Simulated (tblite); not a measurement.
## Run report: C5H14N2Si2, geometry relaxation (part 1 of 3)

The run: geometry relaxation of C5H14N2Si2. Method and program: GFN2-xTB geometry optimisation, gas phase (tblite 0.8.0).

It belongs to a series of runs on one base structure; here: NH inserted into a C-C bond.

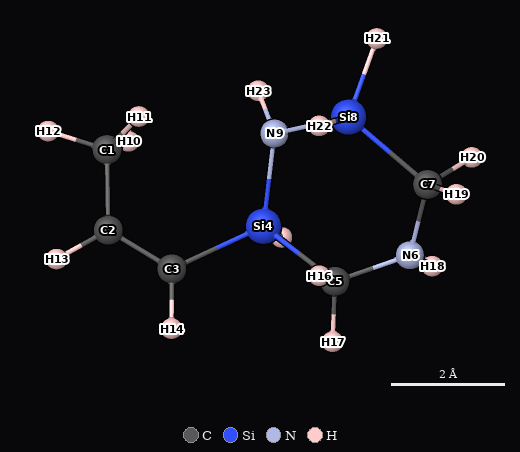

*The structure as given in the input (ball-and-stick view, seen at a tilt; atoms are numbered from 1 in the order of the input).*

Bond lengths as drawn: C–C 1.32 to 1.49 Å, C–H 1.08 to 1.13 Å, C–N 1.42 to 1.43 Å, C–Si 1.85 to 1.88 Å, H–N 1.03 Å, H–Si 1.48 to 1.49 Å and N–Si 1.72 to 1.74 Å.

Summary

| quantity | value |
| --- | --- |
| outcome | converged |
| total energy | −738.4925 eV |
| hardware | 1 CPU thread, shared host |
| wall time | 2.2 s |
| peak memory | 0.18 GiB |

Input
```
{"job": {"kind": "relax", "xc": "GFN2-xTB", "basis": "xTB"}, "charge": 0, "multiplicity": 1}
C      2.957000     0.910200     0.210700
C      2.878800    -0.233100    -0.739600
C      1.810500    -1.010600    -0.767900
Si     0.324600    -0.721200     0.292100
C     -1.123300    -1.377300    -0.717000
N     -2.375200    -1.215800    -0.055400
C     -2.864200     0.119900     0.024300
Si    -1.588100     1.462500     0.066600
N     -0.026300     0.929500     0.632700
H      2.840200     0.577900     1.258000
H      2.198100     1.679100    -0.102900
H      3.932900     1.386000     0.034300
H      3.715600    -0.466700    -1.389400
H      1.775100    -1.855500    -1.477400
H      0.374200    -1.517900     1.535400
H     -1.126600    -0.819100    -1.677800
H     -0.984300    -2.449800    -0.948300
H     -2.518000    -1.818900     0.767300
H     -3.601000     0.286200    -0.799800
H     -3.474700     0.187300     0.974000
H     -2.096200     2.630900     0.834400
H     -1.422800     1.943700    -1.319700
H      0.389200     1.399700     1.453000
```

The first line tells a small driver script what to run in tblite; the rest is the geometry in Å.

Launched with:
```bash
OMP_NUM_THREADS=1 python <driver script> task.json out
```

Log
```
step      E/eV     max force
  0    -737.76193    2.256
  1    -737.97781    1.024
  2    -738.05421    0.708
  3    -738.13048    0.595
  4    -738.16762    0.543
  5    -738.19081    0.321
  6    -738.20717    0.351
  7    -738.22233    0.344
  8    -738.23990    0.322
  9    -738.25559    0.221
 10    -738.26680    0.187
 11    -738.27485    0.241
 12    -738.28096    0.214
 13    -738.28610    0.154
 14    -738.29056    0.147
 15    -738.29475    0.185
 16    -738.29881    0.191
 17    -738.30273    0.141
 18    -738.30623    0.120
 19    -738.30927    0.119
 20    -738.31224    0.153
 21    -738.31571    0.183
 22    -738.32014    0.182
 23    -738.32551    0.187
 24    -738.33102    0.188
 25    -738.33557    0.124
 26    -738.33885    0.114
 27    -738.34132    0.104
 28    -738.34340    0.135
 29    -738.34541    0.108
 30    -738.34750    0.091
 31    -738.34972    0.094
 32    -738.35132    0.091
 33    -738.35301    0.089
 34    -738.35478    0.126
 35    -738.35684    0.148
 36    -738.35870    0.107
 37    -738.36017    0.083
 38    -738.36152    0.084
 39    -738.36318    0.142
 40    -738.36533    0.164
 41    -738.36778    0.127
 42    -738.37019    0.102
 43    -738.37266    0.116
 44    -738.37537    0.179
 45    -738.37804    0.188
 46    -738.38020    0.116
 47    -738.38227    0.093
 48    -738.38493    0.128
 49    -738.38745    0.180
 50    -738.39067    0.176
 51    -738.39279    0.099
 52    -738.39427    0.084
 53    -738.39552    0.080
 54    -738.39699    0.110
 55    -738.39842    0.101
 56    -738.39966    0.087
 57    -738.40090    0.073
 58    -738.40228    0.082
 59    -738.40372    0.082
 60    -738.40486    0.077
 61    -738.40591    0.087
 62    -738.40754    0.097
 63    -738.41014    0.129
 64    -738.41324    0.143
 65    -738.41606    0.117
 66    -738.41800    0.122
 67    -738.42003    0.108
 68    -738.42231    0.106
 69    -738.42616    0.135
 70    -738.42824    0.151
 71    -738.43137    0.129
 72    -738.43397    0.108
 73    -738.43627    0.112
 74    -738.43696    0.139
 75    -738.43884    0.102
 76    -738.44009    0.110
 77    -738.44251    0.114
 78    -738.44409    0.071
 79    -738.44486    0.061
 80    -738.44582    0.071
 81    -738.44679    0.076
 82    -738.44807    0.063
 83    -738.44932    0.093
 84    -738.45056    0.089
 85    -738.45169    0.100
 86    -738.45269    0.083
 87    -738.45351    0.062
 88    -738.45413    0.043
 89    -738.45470    0.046
 90    -738.45550    0.064
 91    -738.45648    0.062
 92    -738.45737    0.054
 93    -738.45812    0.064
 94    -738.45887    0.080
 95    -738.45979    0.096
 96    -738.46067    0.072
 97    -738.46170    0.119
 98    -738.46255    0.063
 99    -738.46338    0.054
100    -738.46398    0.056
101    -738.46526    0.058
102    -738.46603    0.063
103    -738.46669    0.046
104    -738.46707    0.038
105    -738.46738    0.034
106    -738.46764    0.035
107    -738.46781    0.030
108    -738.46794    0.029
109    -738.46805    0.026
110    -738.46821    0.035
111    -738.46839    0.040
112    -738.46859    0.031
113    -738.46873    0.028
114    -738.46883    0.023
115    -738.46892    0.028
116    -738.46903    0.026
117    -738.46915    0.023
118    -738.46928    0.022
119    -738.46940    0.025
120    -738.46950    0.020
121    -738.46959    0.019
122    -738.46968    0.019
123    -738.46977    0.025
124    -738.46989    0.033
125    -738.47004    0.034
126    -738.47023    0.026
127    -738.47042    0.026
128    -738.47063    0.029
129    -738.47085    0.031
130    -738.47109    0.032
131    -738.47136    0.030
132    -738.47163    0.030
133    -738.47186    0.032
134    -738.47207    0.031
135    -738.47229    0.036
136    -738.47255    0.043
137    -738.47288    0.066
138    -738.47336    0.071
139    -738.47385    0.054
140    -738.47427    0.056
141    -738.47466    0.047
142    -738.47512    0.048
143    -738.47561    0.049
144    -738.47624    0.055
145    -738.47670    0.042
146    -738.47715    0.051
147    -738.47749    0.037
148    -738.47777    0.028
149    -738.47793    0.032
150    -738.47803    0.047
151    -738.47822    0.033
152    -738.47846    0.023
153    -738.47863    0.028
154    -738.47876    0.028
155    -738.47887    0.027
156    -738.47898    0.023
157    -738.47907    0.021
158    -738.47914    0.017
159    -738.47922    0.019
160    -738.47930    0.019
161    -738.47937    0.018
162    -738.47942    0.015
163    -738.47948    0.015
164    -738.47955    0.018
165    -738.47962    0.016
166    -738.47970    0.019
167    -738.47978    0.017
168    -738.47988    0.019
169    -738.48001    0.028
170    -738.48017    0.036
171    -738.48034    0.037
172    -738.48054    0.033
173    -738.48078    0.032
174    -738.48101    0.031
175    -738.48121    0.032
176    -738.48142    0.030
177    -738.48168    0.037
178    -738.48202    0.050
179    -738.48228    0.047
180    -738.48261    0.036
181    -738.48284    0.033
182    -738.48304    0.026
183    -738.48319    0.033
184    -738.48339    0.028
185    -738.48349    0.020
186    -738.48354    0.015
187    -738.48359    0.019
188    -738.48366    0.027
189    -738.48375    0.029
190    -738.48387    0.023
191    -738.48402    0.025
192    -738.48422    0.030
193    -738.48444    0.028
194    -738.48461    0.030
195    -738.48472    0.020
196    -738.48479    0.016
197    -738.48484    0.015
198    -738.48491    0.017
199    -738.48497    0.014
200    -738.48505    0.019
201    -738.48511    0.021
202    -738.48518    0.017
203    -738.48523    0.021
204    -738.48531    0.024
205    -738.48539    0.022
206    -738.48547    0.017
207    -738.48552    0.013
208    -738.48555    0.012
209    -738.48559    0.012
210    -738.48563    0.013
211    -738.48568    0.015
212    -738.48573    0.015
213    -738.48578    0.018
214    -738.48586    0.019
215    -738.48595    0.022
216    -738.48606    0.025
217    -738.48617    0.025
218    -738.48630    0.036
219    -738.48645    0.037
220    -738.48660    0.030
221    -738.48674    0.022
222    -738.48687    0.027
223    -738.48706    0.035
224    -738.48731    0.036
225    -738.48762    0.044
226    -738.48790    0.034
227    -738.48810    0.044
228    -738.48830    0.043
229    -738.48858    0.034
230    -738.48892    0.024
231    -738.48911    0.032
232    -738.48933    0.030
233    -738.48964    0.036
234    -738.49004    0.048
235    -738.49055    0.066
236    -738.49096    0.073
237    -738.49142    0.059
238    -738.49178    0.047
239    -738.49211    0.044
240    -738.49228    0.024
241    -738.49238    0.018
242    -738.49243    0.018
243    -738.49248    0.016
244    -738.49250    0.015
245    -738.49252    0.009
```

Trajectory as extended XYZ (Å, eV, eV/Å), 21 of the 246 frames kept, from step=0 to step=245
```
23
Properties=species:S:1:pos:R:3:forces:R:3 step=0 energy=-737.76193
C     2.9570    0.9102    0.2107    0.4790   0.9480  -0.7560
C     2.8788   -0.2331   -0.7396   -0.1210  -0.4840   0.0640
C     1.8105   -1.0106   -0.7679    0.1980  -0.6750  -0.6970
Si    0.3246   -0.7212    0.2921    0.2110  -0.6890   0.5470
C    -1.1233   -1.3773   -0.7170    0.6200  -0.3680  -0.6220
N    -2.3752   -1.2158   -0.0554   -0.9350  -1.2030  -0.0110
C    -2.8642    0.1199    0.0243   -1.8780  -0.3410   1.2030
Si   -1.5881    1.4625    0.0666    0.6350   1.8030  -0.1990
N    -0.0263    0.9295    0.6327   -0.4610   0.7570   0.8550
H     2.8402    0.5779    1.2580   -0.0150   0.4100  -0.6850
H     2.1981    1.6791   -0.1029    0.5260  -0.8010   0.6940
H     3.9329    1.3860    0.0343   -0.1800  -0.0320   0.5800
H     3.7156   -0.4667   -1.3894    0.0850   0.3170   0.0920
H     1.7751   -1.8555   -1.4774    0.0660   0.4830   0.4110
H     0.3742   -1.5179    1.5354    0.0500   0.0720   0.1200
H    -1.1266   -0.8191   -1.6778   -0.3690  -0.4560   0.3430
H    -0.9843   -2.4498   -0.9483   -0.1060   0.4060  -0.0430
H    -2.5180   -1.8189    0.7673    0.4210   0.7190  -0.5590
H    -3.6010    0.2862   -0.7998    0.3860  -0.0210   0.3160
H    -3.4747    0.1873    0.9740    0.3410   0.0370  -0.8190
H    -2.0962    2.6309    0.8344    0.2680  -0.3490   0.0210
H    -1.4228    1.9437   -1.3197    0.1530  -0.0360   0.0380
H     0.3892    1.3997    1.4530   -0.3730  -0.4970  -0.8950
23
Properties=species:S:1:pos:R:3:forces:R:3 step=12 energy=-738.28096
C     3.0337    0.9395    0.1731    0.0350   0.0480  -0.0020
C     2.9151   -0.2349   -0.7403   -0.0510  -0.0500   0.0220
C     1.8430   -1.0149   -0.7478   -0.0350  -0.0270  -0.0020
Si    0.3070   -0.8005    0.3161   -0.0620   0.0280  -0.0420
C    -1.1546   -1.4132   -0.7517   -0.0570  -0.0100   0.0410
N    -2.4566   -1.2595   -0.1093    0.0100   0.0980   0.0260
C    -2.9337    0.1204    0.0359    0.0090  -0.0220  -0.0020
Si   -1.6269    1.5283    0.0375   -0.0890  -0.1910   0.0370
N    -0.2095    0.8093    0.7180    0.0330   0.0060   0.0340
H     2.8825    0.6225    1.2029   -0.0110   0.0510   0.0250
H     2.2601    1.6616   -0.0774   -0.0150   0.0760   0.0570
H     3.9980    1.4278    0.0934    0.1210  -0.0060  -0.0270
H     3.7451   -0.4215   -1.4115    0.0130   0.0240   0.0070
H     1.8123   -1.8434   -1.4429    0.0700  -0.0280  -0.0310
H     0.4124   -1.5021    1.6128    0.0090  -0.0620  -0.0770
H    -1.2033   -0.8861   -1.7095    0.0310  -0.0540   0.0600
H    -1.0277   -2.4755   -0.9796   -0.0960   0.0140  -0.0130
H    -2.4134   -1.7100    0.8007   -0.0030   0.1060  -0.0500
H    -3.6375    0.3283   -0.7823    0.0370  -0.1710   0.0150
H    -3.5217    0.1602    0.9568   -0.0130   0.0710  -0.0790
H    -2.0219    2.6347    0.9046   -0.0040   0.0580   0.0390
H    -1.3676    1.9814   -1.3350   -0.0160   0.0560  -0.0220
H     0.3604    1.3743    1.3226    0.0810  -0.0130  -0.0160
23
Properties=species:S:1:pos:R:3:forces:R:3 step=24 energy=-738.33102
C     3.0729    0.9788    0.1798    0.0650   0.1140   0.0590
C     2.9089   -0.2021   -0.7197    0.0490   0.0560   0.0420
C     1.8464   -0.9941   -0.7513    0.0670  -0.0340  -0.0020
Si    0.2865   -0.8478    0.2817   -0.0580  -0.0220  -0.0020
C    -1.2112   -1.4505   -0.7375   -0.0040  -0.0110  -0.0170
N    -2.4803   -1.2557   -0.0426    0.0010   0.0070  -0.0030
C    -2.9681    0.1211    0.0009    0.0160   0.0240   0.0510
Si   -1.6455    1.5124    0.0611    0.0250   0.1120  -0.0110
N    -0.2305    0.7521    0.7187   -0.0380   0.0690  -0.0090
H     2.9320    0.7005    1.2220   -0.0710  -0.0630   0.0180
H     2.3548    1.7631   -0.0533   -0.0590  -0.0420  -0.0580
H     4.0686    1.3961    0.0759    0.1070   0.0600  -0.0030
H     3.7528   -0.3926   -1.3733   -0.0140  -0.0380  -0.0340
H     1.8849   -1.8324   -1.4332   -0.0540  -0.0340  -0.0760
H     0.4231   -1.6263    1.5319   -0.0270   0.0260  -0.0150
H    -1.2689   -0.9265   -1.6943   -0.0500  -0.0340   0.0040
H    -1.1336   -2.5169   -0.9664   -0.0100   0.0090   0.0160
H    -2.3772   -1.6250    0.8971   -0.0460   0.0850   0.0170
H    -3.6229    0.2660   -0.8689    0.1280  -0.0300  -0.0020
H    -3.6173    0.2135    0.8746   -0.0260  -0.0390  -0.0260
H    -2.0042    2.6254    0.9597    0.0410  -0.1700  -0.0680
H    -1.3934    2.0354   -1.2995   -0.0270  -0.0380   0.1140
H     0.4174    1.3323    1.2242   -0.0130  -0.0050   0.0060
23
Properties=species:S:1:pos:R:3:forces:R:3 step=37 energy=-738.36017
C     3.1064    1.0005    0.1875   -0.0090  -0.0120  -0.0140
C     2.9428   -0.1878   -0.7096   -0.0620   0.0240  -0.0170
C     1.8685   -0.9678   -0.7681   -0.0050  -0.0240  -0.0020
Si    0.2778   -0.8624    0.2386    0.0390  -0.0170  -0.0290
C    -1.2592   -1.4862   -0.7152    0.0160  -0.0050  -0.0160
N    -2.4911   -1.2508    0.0309    0.0230   0.0220   0.0010
C    -2.9672    0.1247   -0.0283   -0.0210  -0.0030   0.0100
Si   -1.6438    1.5105    0.0943   -0.0220  -0.0430   0.0250
N    -0.2149    0.7410    0.6975    0.0070  -0.0450  -0.0140
H     2.9167    0.7351    1.2267   -0.0540  -0.0270  -0.0350
H     2.4004    1.7810   -0.0966    0.0040  -0.0110   0.0210
H     4.1114    1.4101    0.1181    0.0010  -0.0310  -0.0230
H     3.7797   -0.3853   -1.3740   -0.0260   0.0170   0.0670
H     1.9074   -1.7885   -1.4749   -0.0200  -0.0020  -0.0070
H     0.3833   -1.6616    1.4797    0.0460   0.0320   0.0010
H    -1.3744   -0.9970   -1.6838    0.0320   0.0070  -0.0230
H    -1.2100   -2.5592   -0.9150    0.0650  -0.0260   0.0440
H    -2.3459   -1.5268    0.9969    0.0040   0.0350   0.0110
H    -3.5078    0.2299   -0.9757    0.0280  -0.0060  -0.0200
H    -3.7153    0.2380    0.7575   -0.0250   0.0190   0.0100
H    -1.9956    2.5565    1.0530   -0.0100   0.0300   0.0360
H    -1.4246    2.0657   -1.2482    0.0190   0.0680  -0.0220
H     0.4506    1.3074    1.1961   -0.0310  -0.0030  -0.0060
```

Hardware: one thread of Arm Neoverse V2. The machine was shared with other jobs.
